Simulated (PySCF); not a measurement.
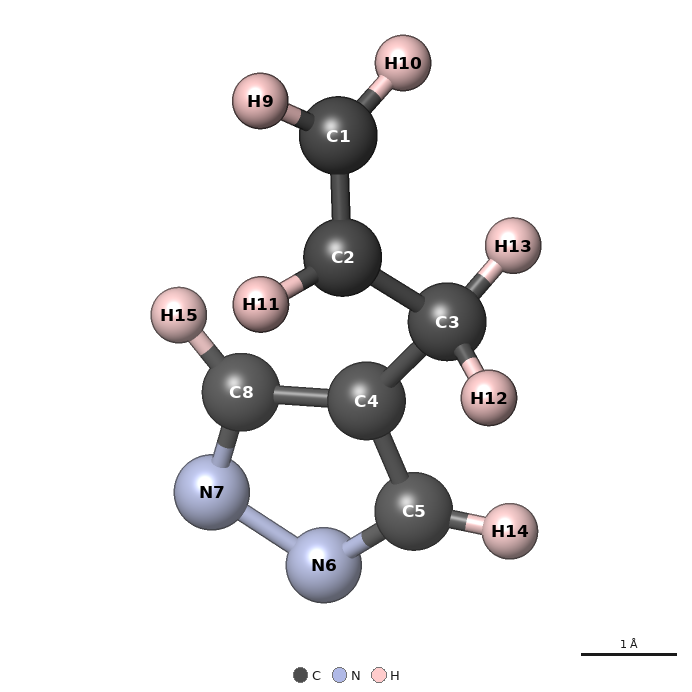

Numbered structure. The species has charge −1 and is a spin singlet. Geometry: a frame of a GFN2-xTB molecular-dynamics simulation, not a minimum.

Which atoms are bonded, and how long are the bonds?

```csv
bond,length (Å),order
C1–C2,1.295,double
C1–H9,1.068,single
C1–H10,1.096,single
C2–C3,1.494,single
C2–H11,1.108,single
C3–C4,1.526,single
C3–H12,1.102,single
C3–H13,1.099,single
C4–C5,1.397,aromatic
C4–C8,1.420,aromatic
C5–N6,1.383,aromatic
C5–H14,1.044,single
N6–N7,1.426,aromatic
N7–C8,1.317,aromatic
C8–H15,1.068,single
```

The PBE0/pcSseg-1 NMR shielding run behind this (15 atoms in its input) took 76 s (wall time) on one thread (processor not recorded).
